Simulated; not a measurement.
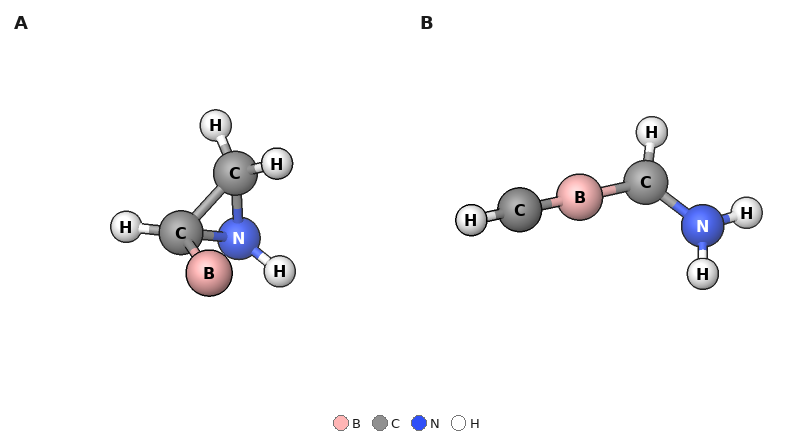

2 stationary structures of one formula. Geometries: PBE0-D4/def2-TZVP. Electronic energies: RHF-CCSD(T) (frozen core)/def2-TZVPP, without zero-point energy. No frequency run is at hand to confirm each as a minimum. Each is one conformer, not always the lowest.

Which structure is the most stable?

Answer. B is lowest (Cs); A lies 29.0 kcal/mol above it (C1).

Give E(B) − E(A) in kcal/mol at these levels too: r2SCAN-D4/def2-TZVPP; ωB97M-V/def2-TZVPP; PBE-D4/def2-TZVPP; PBE0-D4/def2-TZVP; RHF-CCSD(T) (frozen core)/def2-TZVPP; B3LYP-D4/def2-TZVPP; PBE0-D4/def2-TZVPP.

```json
{"level": "r2SCAN-D4/def2-TZVPP", "E(B) − E(A) (kcal/mol)": "−37.9"}
{"level": "ωB97M-V/def2-TZVPP", "E(B) − E(A) (kcal/mol)": "−27.0"}
{"level": "PBE-D4/def2-TZVPP", "E(B) − E(A) (kcal/mol)": "−38.7"}
{"level": "PBE0-D4/def2-TZVP", "E(B) − E(A) (kcal/mol)": "−31.0"}
{"level": "RHF-CCSD(T) (frozen core)/def2-TZVPP", "E(B) − E(A) (kcal/mol)": "−29.0"}
{"level": "B3LYP-D4/def2-TZVPP", "E(B) − E(A) (kcal/mol)": "−38.8"}
{"level": "PBE0-D4/def2-TZVPP", "E(B) − E(A) (kcal/mol)": "−31.4"}
```

Cost: 14 timed runs behind this (inputs of 8 atoms) took 1.7 to 38 s of wall time each (median 3.2 s), on 2 threads of Arm Neoverse V1. Of these: PBE-D4/def2-TZVPP (2 runs), 1.7 to 1.8 s each; CCSD(T)/def2-TZVPP (2 runs), 35 to 38 s each. Each time covers all that its run computed. The hosts were shared, so the times are rough. The program was a development build.
